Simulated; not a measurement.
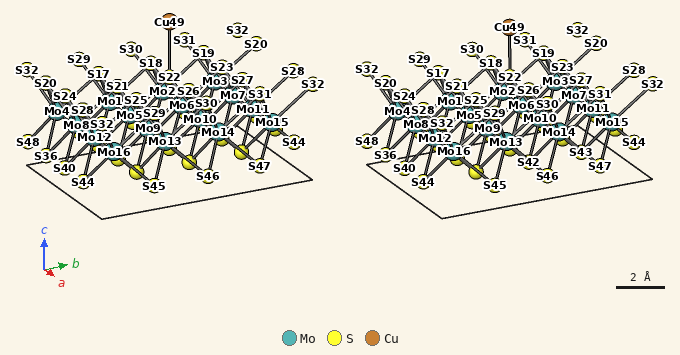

Two geometries of a slab of composition Mo16S32Cu, drawn at one scale. One is the start of a relaxation, the other its converged end. A ball-and-stick model of the cell of the calculation, outlined in the plane, without the vacuum (origin shifted), seen slightly off an axis.

These are results of DFT, PBEsol, PAW, plane waves, not measurements. Set-up: plane-wave cutoff 420 eV; k-point mesh 1 × 1 × 1; collinear spin; atoms relaxed in a fixed cell; force threshold 0.03 eV/Å; at most 80 steps.

**Which one is relaxed?**

The right one is the relaxed one. The largest move relative to the layer's centre is that of the Cu atom, 0.25 Å along the normal (−c). Largest moves by element: Cu 0.25 Å, Mo 0.06 Å, S 0.05 Å. The lattice vectors keep their values. Some distances before and after: Cu–S 2.391 → 2.126 Å, Mo–Mo 3.065 → 3.141 Å, Mo–S 2.461 → 2.389 Å, Mo–S 2.327 → 2.390 Å. Among the angles between lasting bonds that change: S–Mo–S 83.9° → 81.2°, S–Mo–S 79.1° → 81.4°, S–Mo–S 137.6° → 135.4°. After 5 geometry steps the energy has fallen by 0.615 eV per cell of the calculation. Largest force component: 1.4 eV/Å at the start, 0.025 eV/Å at the end. The run took 11 s on 1 × NVIDIA GB300 Max-Q with 8 threads of Arm Neoverse-V2, peak memory 2.6 GiB.
